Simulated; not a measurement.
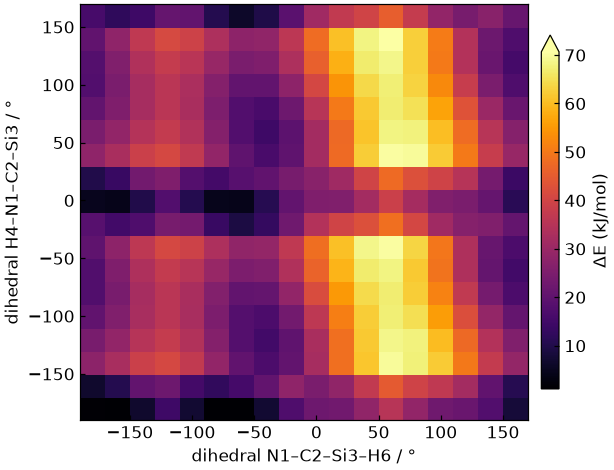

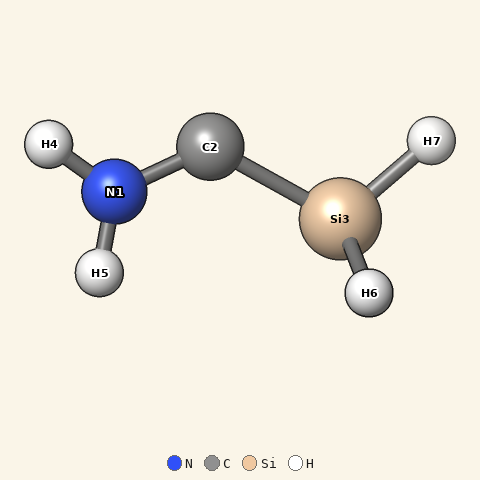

Energy landscape of CH4NSi, spin multiplicity 2. Coordinates scanned: (1) dihedral N1–C2–Si3–H6; (2) dihedral H4–N1–C2–Si3. Nothing is relaxed (all other coordinates rigid). The grid has 18 × 18 points. Points are written as (first, second). Energies: kJ/mol, counted from the relaxed molecule at the same level. Energies and slopes of some neighbouring points disagree (a jump in structure or state, or too coarse a mesh). In part of the range the unrestricted reference is strongly spin-contaminated. Theory: UHF/def2-SVP.

Drawn: one coloured cell a grid point, one colour for all values above the top of the scale. The second picture is the structure at the lowest point.

Question: Describe this landscape.

Answer: The lowest grid point is at (−60°, −180°), 1.1 kJ/mol from the relaxed molecule at the same level. Some other grid points that lie below all their computed neighbours, which need not make them true minima: (−160°, −180°) (0.04 kJ/mol higher); (−160°, 0°) (3.2 kJ/mol higher); (−60°, 0°) (3.3 kJ/mol higher). The highest grid point, (60°, 140°), lies 70 kJ/mol above the lowest.

Each point was launched as `dft run input.yaml --threads 1 --pin off --max-ram 2560MiB --backend cpu --events-out ev --progress --plain --runs-dir out`. The whole map (324 points run) took 12 min on 1 thread of Intel(R) Xeon(R) Platinum 8488C (Sapphire Rapids) (shared host).
